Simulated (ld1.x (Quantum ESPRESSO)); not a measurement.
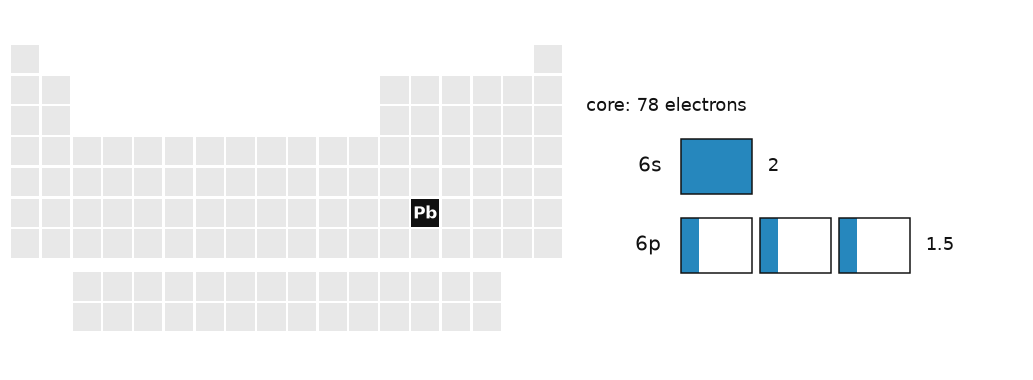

Left, the place of lead in the periodic table; right, the valence shells of the reference configuration: a box for each of the 2l + 1 orbitals, shaded by the share of the shell that is filled, with the electron count at the right.

## Pb: pseudopotential generation (part 1 of 2)

Lead (Pb, Z = 82), core [Xe] 4f14 5d10, reference valence 6s2 6p1.5 (an ion of charge +0.5), valence charge 4. Computed at this level: TM potential, PBE, scalar-relativistic, made with ld1.x (Quantum ESPRESSO) 7.5.

**The input**
```
 &input
   title='Pb', zed=82., rel=1, dft='PBE', iswitch=3,
   config='[Xe] 4f14 5d10 6s2 6p1.5',
   nld=2, rlderiv=2.65, eminld=-3.0, emaxld=5.0, deld=0.02
 /
 &inputp
   pseudotype=2, tm=.true., lloc=0,
   nlcc=.false.,
   file_pseudopw='Pb.UPF', file_wfcaegen='ae.wfc', file_wfcncgen='nc.wfc', file_beta='beta', file_chi='chi'
 /
2
6P  2  1   1.50   0.00  2.42  2.42  0.0
6S  1  0   2.00   0.00  1.56  1.56  0.0
 &test
   configts(1)='6s2 6p1.5'
 /
```

**Input of the test run**
```
 &input
   title='Pb', zed=82., rel=1, dft='PBE', iswitch=2,
   config='[Xe] 4f14 5d10 6s2 6p1.5'
 /
 &test
   file_pseudo='Pb.UPF', nconf=8,
   configts(1)='6s2 6p1.5',
   configts(2)='6s2 6p2',
   configts(3)='6s2 6p1',
   configts(4)='6s2 6p0',
   configts(5)='6s0 6p4',
   configts(6)='6s1 6p2',
   configts(7)='6s1 6p0',
   configts(8)='6s1 6p3'
 /
```

Command:
```bash
ld1.x < Pb.in > Pb.out
```

**The program's output**
```
     Program LD1 v.7.5
     --------------------------- All-electron run ----------------------------

     Pb
     scalar relativistic calculation

     atomic number is 82.00
     dft =PBE   lsd =0 sic =0 latt =0  beta=0.20 tr2=1.0E-14
     Exchange-correlation= PBE
                           (   1   4   3   4   0   0   0)
     mesh =1281 r(mesh) =  98.81810 a.u. xmin = -7.00 dx = 0.01250
     1 Ry =  13.60569312 eV, c = 137.03599908

     n l     nl                  e(Ry)          e(Ha)          e(eV)
     1 0     1S 1( 2.00)     -6478.3368     -3239.1684    -88142.2624
     2 0     2S 1( 2.00)     -1158.9255      -579.4628    -15767.9848
     2 1     2P 1( 6.00)      -993.9133      -496.9567    -13522.8796
     3 0     3S 1( 2.00)      -278.4066      -139.2033     -3787.9145
     3 1     3P 1( 6.00)      -231.1039      -115.5519     -3144.3286
     4 0     4S 1( 2.00)       -63.2411       -31.6205      -860.4388
     4 1     4P 1( 6.00)       -47.7432       -23.8716      -649.5790
     3 2     3D 1(10.00)      -182.9175       -91.4587     -2488.7192
     5 0     5S 1( 2.00)       -10.8635        -5.4318      -147.8055
     5 1     5P 1( 6.00)        -6.5767        -3.2884       -89.4812
     4 2     4D 1(10.00)       -29.8213       -14.9106      -405.7390
     4 3     4F 1(14.00)       -10.0354        -5.0177      -136.5382
     5 2     5D 1(10.00)        -1.8238        -0.9119       -24.8141
     6 0     6S 1( 2.00)        -1.1372        -0.5686       -15.4730
     6 1     6P 1( 1.50)        -0.4799        -0.2400        -6.5295

     final scf error:  6.2E-15 reached in  22 iterations

     Etot =  -41763.641607 Ry,  -20881.820804 Ha, -568223.291409 eV

     Ekin =   47222.085621 Ry,   23611.042810 Ha,  642489.205585 eV
     Encl = -104270.773851 Ry,  -52135.386925 Ha,-1418676.150714 eV
     Eh   =   16057.646346 Ry,    8028.823173 Ha,  218475.408455 eV
     Exc  =    -772.599723 Ry,    -386.299861 Ha,  -10511.754735 eV

     normalization and overlap integrals

     s(1S/1S) =  1.000000  <r> =   0.0160  <r2> =    0.0004  r(max) =   0.0099
     s(2S/2S) =  1.000000  <r> =   0.0676  <r2> =    0.0054  r(max) =   0.0575
     s(2P/2P) =  1.000000  <r> =   0.0614  <r2> =    0.0046  r(max) =   0.0476
     s(3S/3S) =  1.000000  <r> =   0.1745  <r2> =    0.0348  r(max) =   0.1601
     s(3P/3P) =  1.000000  <r> =   0.1765  <r2> =    0.0361  r(max) =   0.1622
     s(4S/4S) =  1.000000  <r> =   0.3842  <r2> =    0.1665  r(max) =   0.3609
     s(4P/4P) =  1.000000  <r> =   0.4100  <r2> =    0.1909  r(max) =   0.3842
     s(3D/3D) =  1.000000  <r> =   0.1599  <r2> =    0.0299  r(max) =   0.1311
     s(5S/5S) =  1.000000  <r> =   0.8535  <r2> =    0.8161  r(max) =   0.7932
     s(5P/5P) =  1.000000  <r> =   0.9771  <r2> =    1.0769  r(max) =   0.8766
     s(4D/4D) =  1.000000  <r> =   0.4310  <r2> =    0.2143  r(max) =   0.3890
     s(4F/4F) =  1.000000  <r> =   0.4539  <r2> =    0.2467  r(max) =   0.3520
     s(5D/5D) =  1.000000  <r> =   1.3030  <r2> =    1.9781  r(max) =   1.0707
     s(6S/6S) =  1.000000  <r> =   2.2791  <r2> =    5.8851  r(max) =   1.9509
     s(6P/6P) =  1.000000  <r> =   3.1715  <r2> =   11.5940  r(max) =   2.5684

     ------------------------ End of All-electron run ------------------------

     --------------------- Generating NC pseudopotential ---------------------

      Generating local pot.: lloc=0, matching radius rcloc =   1.5600

      Wfc   6P  rcut= 2.443  Using Troullier-Martins method

     ------------------- End of pseudopotential generation -------------------

     --------------------------- All-electron run ----------------------------

     Pb
     scalar relativistic calculation

     atomic number is 82.00
     dft =PBE   lsd =0 sic =0 latt =0  beta=0.20 tr2=1.0E-14
     Exchange-correlation= PBE
                           (   1   4   3   4   0   0   0)
     mesh =1281 r(mesh) =  98.81810 a.u. xmin = -7.00 dx = 0.01250
     1 Ry =  13.60569312 eV, c = 137.03599908

     n l     nl                  e(Ry)          e(Ha)          e(eV)
     1 0     1S 1( 2.00)     -6478.3368     -3239.1684    -88142.2624
     2 0     2S 1( 2.00)     -1158.9255      -579.4628    -15767.9848
     2 1     2P 1( 6.00)      -993.9133      -496.9567    -13522.8796
     3 0     3S 1( 2.00)      -278.4066      -139.2033     -3787.9145
     3 1     3P 1( 6.00)      -231.1039      -115.5519     -3144.3286
     4 0     4S 1( 2.00)       -63.2411       -31.6205      -860.4388
     4 1     4P 1( 6.00)       -47.7432       -23.8716      -649.5790
     3 2     3D 1(10.00)      -182.9175       -91.4587     -2488.7192
     5 0     5S 1( 2.00)       -10.8635        -5.4318      -147.8055
     5 1     5P 1( 6.00)        -6.5767        -3.2884       -89.4812
     4 2     4D 1(10.00)       -29.8213       -14.9106      -405.7390
     4 3     4F 1(14.00)       -10.0354        -5.0177      -136.5382
     5 2     5D 1(10.00)        -1.8238        -0.9119       -24.8141
     6 0     6S 1( 2.00)        -1.1372        -0.5686       -15.4730
     6 1     6P 1( 1.50)        -0.4799        -0.2400        -6.5295

     final scf error:  6.2E-15 reached in  22 iterations

     Etot =  -41763.641607 Ry,  -20881.820804 Ha, -568223.291409 eV

     Ekin =   47222.085621 Ry,   23611.042810 Ha,  642489.205585 eV
     Encl = -104270.773851 Ry,  -52135.386925 Ha,-1418676.150714 eV
     Eh   =   16057.646346 Ry,    8028.823173 Ha,  218475.408455 eV
     Exc  =    -772.599723 Ry,    -386.299861 Ha,  -10511.754735 eV

     normalization and overlap integrals

     s(1S/1S) =  1.000000  <r> =   0.0160  <r2> =    0.0004  r(max) =   0.0099
     s(2S/2S) =  1.000000  <r> =   0.0676  <r2> =    0.0054  r(max) =   0.0575
     s(2P/2P) =  1.000000  <r> =   0.0614  <r2> =    0.0046  r(max) =   0.0476
     s(3S/3S) =  1.000000  <r> =   0.1745  <r2> =    0.0348  r(max) =   0.1601
     s(3P/3P) =  1.000000  <r> =   0.1765  <r2> =    0.0361  r(max) =   0.1622
     s(4S/4S) =  1.000000  <r> =   0.3842  <r2> =    0.1665  r(max) =   0.3609
     s(4P/4P) =  1.000000  <r> =   0.4100  <r2> =    0.1909  r(max) =   0.3842
     s(3D/3D) =  1.000000  <r> =   0.1599  <r2> =    0.0299  r(max) =   0.1311
     s(5S/5S) =  1.000000  <r> =   0.8535  <r2> =    0.8161  r(max) =   0.7932
     s(5P/5P) =  1.000000  <r> =   0.9771  <r2> =    1.0769  r(max) =   0.8766
     s(4D/4D) =  1.000000  <r> =   0.4310  <r2> =    0.2143  r(max) =   0.3890
     s(4F/4F) =  1.000000  <r> =   0.4539  <r2> =    0.2467  r(max) =   0.3520
     s(5D/5D) =  1.000000  <r> =   1.3030  <r2> =    1.9781  r(max) =   1.0707
     s(6S/6S) =  1.000000  <r> =   2.2791  <r2> =    5.8851  r(max) =   1.9509
     s(6P/6P) =  1.000000  <r> =   3.1715  <r2> =   11.5940  r(max) =   2.5684

     ------------------------ End of All-electron run ------------------------

     Computing logarithmic derivative in   2.64998
     Computing logarithmic derivative in   2.64998
     Computing the partial wave expansion
       no projector for channel:   0
     R is outside the sphere for l=    1 j= 0.00

     ---------------------- Testing the pseudopotential ----------------------

     Pb
     scalar relativistic calculation

     atomic number is 82.00   valence charge is  4.00
     dft =PBE   lsd =0 sic =0 latt =0  beta=0.20 tr2=1.0E-14
     mesh =1281 r(mesh) =  98.81810 xmin = -7.00 dx = 0.01250

     n l     nl             e AE (Ry)        e PS (Ry)    De AE-PS (Ry)
     1 0     6S   1( 2.00)       -1.13725       -1.13724       -0.00001
     2 1     6P   1( 1.50)       -0.47991       -0.47991        0.00000

     eps = 7.5E-15  iter = 18

     Etot =  -41763.641607 Ry,  -20881.820804 Ha, -568223.291409 eV
     Etotps =    -6.709405 Ry,      -3.354703 Ha,     -91.286111 eV

     Ekin =       2.137626 Ry,       1.068813 Ha,      29.083883 eV
     Encl =     -11.611424 Ry,      -5.805712 Ha,    -157.981470 eV
     Ehrt =       4.166863 Ry,       2.083431 Ha,      56.693059 eV
     Ecxc =      -1.573834 Ry,      -0.786917 Ha,     -21.413109 eV
     Epseu=       0.171364 Ry,       0.085682 Ha,       2.331525 eV

     ---------------------- End of pseudopotential test ----------------------
```

**Output of the test run (extracts)**
```
     ---------------------- Testing the pseudopotential ----------------------

     Pb
     scalar relativistic calculation

     atomic number is 82.00   valence charge is  4.00
     dft =PBE   lsd =0 sic =0 latt =0  beta=0.20 tr2=1.0E-14
     mesh =1281 r(mesh) =  98.81810 xmin = -7.00 dx = 0.01250

     n l     nl             e AE (Ry)        e PS (Ry)    De AE-PS (Ry)
     1 0     6S   1( 2.00)       -1.13725       -1.13724       -0.00001
     2 1     6P   1( 1.50)       -0.47991       -0.47991        0.00000

     eps = 7.5E-15  iter = 18

     Etot =  -41763.641607 Ry,  -20881.820804 Ha, -568223.291409 eV
     Etotps =    -6.709405 Ry,      -3.354703 Ha,     -91.286111 eV

     Ekin =       2.137626 Ry,       1.068813 Ha,      29.083883 eV
     Encl =     -11.611424 Ry,      -5.805712 Ha,    -157.981470 eV
     Ehrt =       4.166863 Ry,       2.083431 Ha,      56.693059 eV
     Ecxc =      -1.573834 Ry,      -0.786917 Ha,     -21.413109 eV
     Epseu=       0.171364 Ry,       0.085682 Ha,       2.331525 eV

     ---------------------- End of pseudopotential test ----------------------

     ---------------------- Testing the pseudopotential ----------------------

     Pb
     scalar relativistic calculation

     atomic number is 82.00   valence charge is  4.00
     dft =PBE   lsd =0 sic =0 latt =0  beta=0.20 tr2=1.0E-14
     mesh =1281 r(mesh) =  98.81810 xmin = -7.00 dx = 0.01250

     n l     nl             e AE (Ry)        e PS (Ry)    De AE-PS (Ry)
     1 0     6S   1( 2.00)       -0.88491       -0.88439       -0.00052
     2 1     6P   1( 2.00)       -0.25706       -0.25800        0.00095

     eps = 3.1E-15  iter = 19

     Etot =  -41763.824751 Ry,  -20881.912375 Ha, -568225.783202 eV
     Etotps =    -6.892892 Ry,      -3.446446 Ha,     -93.782578 eV
     dEtot_ae =      -0.183143 Ry
     dEtot_ps =      -0.183487 Ry,   Delta E=       0.000344 Ry

     Ekin =       2.261788 Ry,       1.130894 Ha,      30.773188 eV
     Encl =     -12.712158 Ry,      -6.356079 Ha,    -172.957714 eV
     Ehrt =       5.114828 Ry,       2.557414 Ha,      69.590783 eV
     Ecxc =      -1.756533 Ry,      -0.878267 Ha,     -23.898854 eV
     Epseu=       0.199183 Ry,       0.099591 Ha,       2.710019 eV

     ---------------------- End of pseudopotential test ----------------------

     ---------------------- Testing the pseudopotential ----------------------

     Pb
     scalar relativistic calculation

     atomic number is 82.00   valence charge is  4.00
     dft =PBE   lsd =0 sic =0 latt =0  beta=0.20 tr2=1.0E-14
     mesh =1281 r(mesh) =  98.81810 xmin = -7.00 dx = 0.01250

     n l     nl             e AE (Ry)        e PS (Ry)    De AE-PS (Ry)
     1 0     6S   1( 2.00)       -1.41319       -1.41356        0.00037
     2 1     6P   1( 1.00)       -0.72442       -0.72246       -0.00196

     eps = 5.5E-16  iter = 19

     Etot =  -41763.341467 Ry,  -20881.670733 Ha, -568219.207784 eV
     Etotps =    -6.409553 Ry,      -3.204776 Ha,     -87.206407 eV
     dEtot_ae =       0.300141 Ry
     dEtot_ps =       0.299853 Ry,   Delta E=       0.000288 Ry

     Ekin =       1.958697 Ry,       0.979349 Ha,      26.649433 eV
     Encl =     -10.377020 Ry,      -5.188510 Ha,    -141.186549 eV
     Ehrt =       3.251592 Ry,       1.625796 Ha,      44.240165 eV
     Ecxc =      -1.372058 Ry,      -0.686029 Ha,     -18.667799 eV
     Epseu=       0.129236 Ry,       0.064618 Ha,       1.758343 eV

     ---------------------- End of pseudopotential test ----------------------

     ---------------------- Testing the pseudopotential ----------------------

     Pb
     scalar relativistic calculation

     atomic number is 82.00   valence charge is  4.00
     dft =PBE   lsd =0 sic =0 latt =0  beta=0.20 tr2=1.0E-14
     mesh =1281 r(mesh) =  98.81810 xmin = -7.00 dx = 0.01250

     n l     nl             e AE (Ry)        e PS (Ry)    De AE-PS (Ry)
     1 0     6S   1( 2.00)       -2.01698       -2.01414       -0.00284
     2 1     6P   1( 0.00)       -1.26226       -1.24895       -0.01331  !

     eps = 6.1E-15  iter = 15

     Etot =  -41762.353306 Ry,  -20881.176653 Ha, -568205.763176 eV
     Etotps =    -5.427355 Ry,      -2.713678 Ha,     -73.842927 eV
     dEtot_ae =       1.288301 Ry
     dEtot_ps =       1.282050 Ry,   Delta E=       0.006251 Ry

     Ekin =       1.445514 Ry,       0.722757 Ha,      19.667213 eV
     Encl =      -7.593967 Ry,      -3.796983 Ha,    -103.321181 eV
     Ehrt =       1.664540 Ry,       0.832270 Ha,      22.647215 eV
     Ecxc =      -0.943441 Ry,      -0.471721 Ha,     -12.836175 eV

     ---------------------- End of pseudopotential test ----------------------

     ---------------------- Testing the pseudopotential ----------------------

     Pb
     scalar relativistic calculation

     atomic number is 82.00   valence charge is  4.00
     dft =PBE   lsd =0 sic =0 latt =0  beta=0.20 tr2=1.0E-14
     mesh =1281 r(mesh) =  98.81810 xmin = -7.00 dx = 0.01250

     n l     nl             e AE (Ry)        e PS (Ry)    De AE-PS (Ry)
     1 0     6S   1( 0.00)       -1.03930       -1.02630       -0.01299  !
     2 1     6P   1( 4.00)       -0.35807       -0.36073        0.00266

     eps = 6.0E-16  iter = 12

     Etot =  -41762.513921 Ry,  -20881.256960 Ha, -568207.948447 eV
     Etotps =    -5.594719 Ry,      -2.797359 Ha,     -76.120027 eV
     dEtot_ae =       1.127687 Ry
     dEtot_ps =       1.114687 Ry,   Delta E=       0.013000 Ry

     Ekin =       2.391729 Ry,       1.195864 Ha,      32.541127 eV
     Encl =     -11.468343 Ry,      -5.734171 Ha,    -156.034755 eV
     Ehrt =       4.619447 Ry,       2.309723 Ha,      62.850775 eV
     Ecxc =      -1.609995 Ry,      -0.804997 Ha,     -21.905096 eV
     Epseu=       0.472444 Ry,       0.236222 Ha,       6.427921 eV

     ---------------------- End of pseudopotential test ----------------------
```

(Continued in part 2.) Outcome of the run: generated.

Run time: the run behind this took 1.6 s (wall time) on one thread (processor not recorded).
